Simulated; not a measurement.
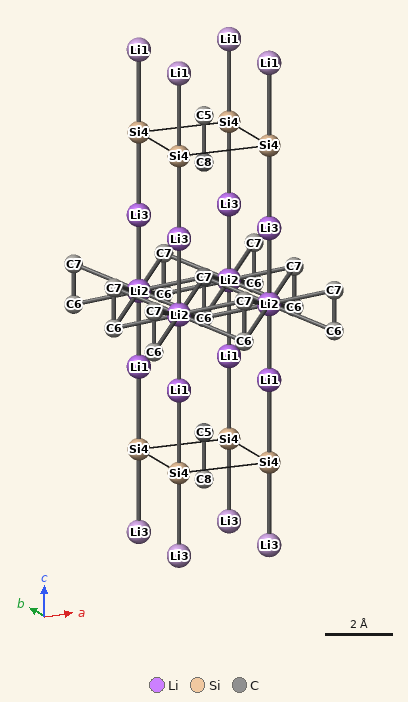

*The structure as given in the input (ball-and-stick view of the cell of the calculation, seen slightly off an axis; neighbours outside the cell are drawn fainter; atoms are numbered from 1 in the order of the input).*

## Li$_{3}$SiC$_{4}$: single-point calculation

Li$_{3}$SiC$_{4}$ (8 atoms in the cell), computed with DFT PBE, scalar-relativistic, plane waves, PAW, no spin polarisation.

The structure was made by a generator, so it may or may not be a known phase. Figures and captions count atoms from 1; the log counts them from 0 in places.

The input
```yaml
crystal:
  lattice:
    - [2.9491940914, 0.0, 0.0]
    - [0.0, 2.9491940914, 0.0]
    - [0.0, 0.0, 9.8210203455]
  atoms:
    - { symbol: Li, position: [0.0, 0.0, 0.2605840675] }
    - { symbol: Li, position: [0.0, 1.0, 0.5] }
    - { symbol: Li, position: [0.0, 0.0, 0.7394159325] }
    - { symbol: Si, position: [1.0, 0.0, 0.0] }
    - { symbol: C, position: [0.5, 0.5, 0.0737459413] }
    - { symbol: C, position: [0.5, 0.5, 0.4359421316] }
    - { symbol: C, position: [0.5, 0.5, 0.5640578684] }
    - { symbol: C, position: [0.5, 0.5, 0.9262540587] }
basis:
  ecutwfc: 420
kpoints:
  mp_grid: { grid: [8, 8, 2] }
hamiltonian:
  xc: pbe
scf:
  occupations: { method: gaussian, width: 0.2 }
  lower_state_search: "off"
output:
  forces: true
  stress: true
  eigenvalues: true
```

Machine: 1 thread of Arm Neoverse V1, 24 GiB of memory available, shared host.

Command:
```bash
dft run input.yaml --threads 1 --pin off --max-ram 2048MiB --backend cpu --events-out ev --progress --plain --runs-dir out
```

Output
```
Engine: dft, aarch64-unknown-linux-gnu
Pseudopotentials: kind: paw
Pseudopotential: Li, paw, valence charge 3, recommended cutoff 420 eV (normal), Li.paw
Pseudopotential: Si, paw, valence charge 4, recommended cutoff 420 eV (normal), Si.paw
Pseudopotential: C, paw, valence charge 4, recommended cutoff 420 eV (normal), C.paw
Functional definition: PBE
  parameter kappa = 0.804
  parameter beta = 0.06672455060314922
  exchange = pbe_x(kappa = kappa, mu = beta*pi^2/3)
  correlation = pbe_c(beta = beta)
Crystal: 8 atoms, lattice volume = 85.421 Å³
Basis set: ecut = 420 eV, 1621 PW (Γ), exchange–correlation on 40×40×144 points (8 copies of the dense FFT grid, shifted against one another)
Bands: 23, of which v1, the nominal top of the filled ones, is band 15 counted from 1 (14 counted from 0)
Symmetry: 16 space group operations
Space group: P4/mmm (ITA 123), of the structure as read, at distance tolerance 4.4e-5 Å
k-points: 30 of 128
Non-local potential: Li, projectors of the file, l = 0: 3, l = 1: 2, l = 2: 1
Non-local potential: Si, projectors of the file, l = 0: 2, l = 1: 2, l = 2: 2
Non-local potential: C, projectors of the file, l = 0: 2, l = 1: 2, l = 2: 1
PAW form: soft (Blöchl's): semilocal exchange-correlation on the pseudo side does not see the compensation charge
PAW one-centre angular grid: Li, 110 points (default); XC on 64 Gauss nodes
PAW one-centre angular grid: Si, 110 points (default); XC on 64 Gauss nodes
PAW one-centre angular grid: C, 110 points (default); XC on 64 Gauss nodes
Initial density: superposition of atomic densities (neutral atoms: chi_scale 0, normalization atom), corrected by the library's trained network
Initial wavefunctions: pseudopotential atomic-orbital guess
Functional: x = pbe(κ = 0.804, μ = 0.2195149727645171), c = pbe(β = 0.06672455060314922)
SCF iter   1: F=—  HF=-2247.774510 eV  |F-HF|=—  |Δ(HF+E_count)|=         —  Δρ=1.25e-2  dr2=9.09e-1  ethr=1.77e-3  ⟨swp⟩=5.6  Hψ=3451  notcnv=0
preconditioner: auto → Resta (q_TF=auto, 2.279 Å⁻¹)  ε∞=4.2  [insulator: Δε(μ)=0.522 eV  Ē_g=10.841 eV  σ=0.200 eV  W_gap=0.65  n_scr=18 (ndim 8)  ℏωp=19.3 eV  f_vac=0.000  D(μ)=1.19/eV (n_scr^D=4)  ε∞_Penn≈4.2]
SCF iter   2: F=—  HF=-2247.682165 eV  |F-HF|=—  |Δ(HF+E_count)|=   9.23e-2  Δρ=5.99e-3  dr2=1.85e-1  ethr=1.77e-3  ⟨swp⟩=1.0  Hψ=930  notcnv=0  defer=2
preconditioner: auto → Kerker (q_TF=auto, 2.279 Å⁻¹)  [metal: Δε(μ)=0.030 eV  Ē_g=10.791 eV  σ=0.200 eV  W_gap=0.08  n_scr=18 (ndim 8)  ℏωp=19.3 eV  f_vac=0.000  D(μ)=0.94/eV (n_scr^D=4)]
SCF iter   3: F=—  HF=-2247.657127 eV  |F-HF|=—  |Δ(HF+E_count)|=   2.50e-2  Δρ=1.47e-3  dr2=2.91e-3  ethr=6.38e-4  ⟨swp⟩=1.2  Hψ=643  notcnv=0  defer=4
SCF iter   4: F=—  HF=-2247.657262 eV  |F-HF|=—  |Δ(HF+E_count)|=   1.34e-4  Δρ=3.75e-4  dr2=1.39e-4  ethr=1.01e-5  ⟨swp⟩=2.0  Hψ=1108  notcnv=0  defer=33
SCF iter   5: F=—  HF=-2247.657280 eV  |F-HF|=—  |Δ(HF+E_count)|=   1.86e-5  Δρ=1.10e-4  dr2=1.67e-5  ethr=4.80e-7  ⟨swp⟩=2.4  Hψ=861  notcnv=0  defer=33
SCF iter   6: F=—  HF=-2247.657372 eV  |F-HF|=—  |Δ(HF+E_count)|=   9.16e-5  Δρ=2.59e-5  dr2=1.11e-6  ethr=5.77e-8  ⟨swp⟩=2.5  Hψ=1030  notcnv=0  defer=33
SCF iter   7: F=—  HF=-2247.657372 eV  |F-HF|=—  |Δ(HF+E_count)|=   4.06e-7  Δρ=7.00e-6  dr2=1.68e-7  ethr=3.45e-10  ⟨swp⟩=10.3  Hψ=3478  notcnv=0
SCF iter   8: F=-2247.657372 eV  HF=-2247.657372 eV  |F-HF|=1.14e-8  |Δ(HF+E_count)|=   1.16e-8  Δρ=2.26e-6  dr2=1.85e-8  ethr=3.45e-10  ⟨swp⟩=4.2  Hψ=2017  notcnv=0
SCF 1 converged in 8 iterations: F = -2247.657372 eV  dr2 = 1.85e-8
  greatest PAW one-centre occupation: 1.000 electrons in one spin orbital (limit 2), on the Li atom at site 1 (counted from 0), in its partial waves of l = 0
SCF converged after 8 iterations
Free energy (F): -2247.657372 eV
Harris-Foulkes:  -2247.657372 eV  (|F-HF|=1.14e-8)
Internal energy: -2247.633627 eV  (E = F + TS)
E sigma→0 (E₀):  -2247.645500 eV
Entropy (-TS):   -0.023745 eV (-2.968 meV/atom)
Fermi energy:    5.968143 eV
--- Per-component energies (eV) ---
  E_band       = -252.853831
  E_kinetic    = 456.496247
  E_local      = -916.323634  (includes V_loc(G=0)·N_el)
  E_nonlocal   = 35.650911
  E_hartree    = 280.460392
  E_xc         = -278.939032
  E_vxc        = -325.378344  (∫ρ·V_xc dr)
  E_paw        = -970.181449  (= ΣΔE_a)
  E_vpaw       = -64.221897  (= ΣTr[D̂ρ^β])
  E_aug_tail   = 0.000093  (compensation charges beyond the density's cutoff)
  E_ewald      = -854.797155
  E_smearing   = -0.023745  (= −TS)
  E_closure    = -0.000000  (closes the sum)
  Σ components = -2247.657372   (vs F -2247.657372, Δ=0.00e0)
--- Forces (eV/Å), atoms counted from 1 ---
  atom   1  Li    -0.00000000     0.00000000     0.08555235
  atom   2  Li     0.00000000    -0.00000000     0.00000000
  atom   3  Li     0.00000000     0.00000000    -0.08555235
  atom   4  Si    -0.00000000     0.00000000     0.00000000
  atom   5  C      0.00000000     0.00000000     0.08934396
  atom   6  C     -0.00000000     0.00000000    -0.08296659
  atom   7  C      0.00000000     0.00000000     0.08296659
  atom   8  C     -0.00000000     0.00000000    -0.08934396
  max |Σ_I F_I| component: 4.16e-17 eV/Å
--- Stress (GPa, compression-positive) ---
       -0.256968       0.000000       0.000000
        0.000000      -0.256968      -0.000000
        0.000000      -0.000000       0.644483
  P = ⅓ Tr σ = 0.0435 GPa (0.435 kbar)
--- Band table (eV; the first three rows and the last of 30) ---
  k-point 0: bands = ["-41.0093", "-41.0089", "-39.0998", "-12.2603", "-8.4940", "-3.6687", "-0.7046", "0.2857", "1.3804", "1.3804", "2.4531", "4.4690", "4.4690", "5.1384", "8.1077", "8.1077", "9.7687", "9.8933", "9.9851", "11.7619", "11.9204", "11.9204", "14.1243"]
  k-point 1: bands = ["-41.0093", "-41.0089", "-39.0998", "-12.2603", "-8.4943", "-3.6554", "-0.8706", "0.5440", "1.3803", "1.3803", "2.3736", "4.4680", "4.4680", "5.0113", "8.1132", "8.1132", "9.8934", "9.9097", "10.4205", "11.2818", "11.8977", "11.8977", "13.8838"]
  k-point 2: bands = ["-41.0081", "-41.0076", "-39.0978", "-12.0720", "-8.4186", "-3.4680", "-0.7866", "-0.5243", "1.1864", "1.5268", "2.5993", "4.0583", "4.5731", "5.8935", "6.6093", "8.2438", "9.9581", "10.4887", "10.8448", "11.0466", "11.6467", "12.0304", "14.2567"]
  k-point 29: bands = ["-40.9925", "-40.9921", "-39.0738", "-9.0822", "-7.0089", "-2.9690", "-2.9690", "0.3438", "0.4506", "1.0415", "1.0415", "2.4207", "3.8839", "4.3553", "4.3553", "5.0756", "6.3198", "7.6573", "7.6573", "11.9502", "12.1628", "12.1628", "12.1967"]
```

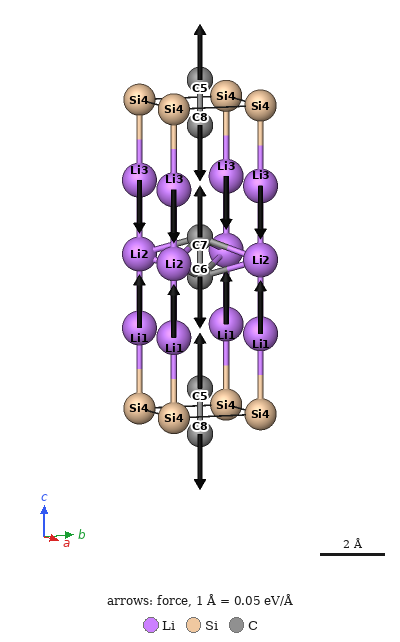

*Forces on the atoms as black arrows (ball-and-stick view of the cell of the calculation, seen slightly off an axis; atoms are numbered from 1 in the order of the input).*

The largest act on C5, C8 (0.09 eV/Å); Li1, Li3 (0.09 eV/Å); C6, C7 (0.08 eV/Å). The geometry is not a stationary point of this energy.

Results in brief

- outcome: converged
- space group (tolerance 0.01 Å): P4/mmm (123)
- electrons treated: 29
- free energy: −2247.6574 eV
- Fermi energy: 5.968 eV
- gap on the k-point mesh: none (metallic)
- pressure: 0.04 GPa
- largest force (length of the vector): 0.089 eV/Å
- wall time: 3.7 s
- peak memory: 0.34 GiB
